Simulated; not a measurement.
# 2H-WSeTe bilayer, 2H (AA'): electron bands

2H-WSeTe bilayer, 2H (AA'), with a = 3.392 Å in the plane. The plot shows bands calculated with the PBE functional (a plane-wave cutoff of 420 eV and 18 × 18 × 1 k-points). Zero is the top of the valence band.

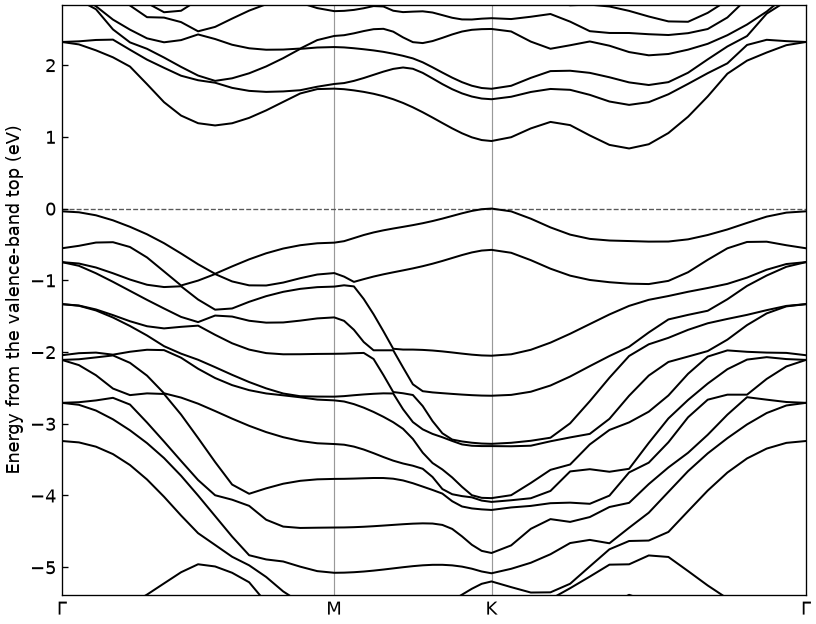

Along this path the valence-band top lies at K and the conduction-band bottom between K and Γ (about 44 % of the way from K). The gap between them is 0.84 eV and indirect; the smallest vertical gap is 0.94 eV, at K. Spin–orbit coupling is left out.

```
point  highest filled (eV)  lowest empty (eV)  difference (eV)
    Γ                −0.04               2.32             2.36
    M                −0.48               1.67             2.15
    K                 0.00               0.94             0.94
```

The run (SCF, bands and DOS, PBE-D3(BJ), TeWSe, 6 atoms, k-mesh 18×18×1, cutoff 420 eV) took 46 s on 4 threads of Arm Neoverse V1, shared host.
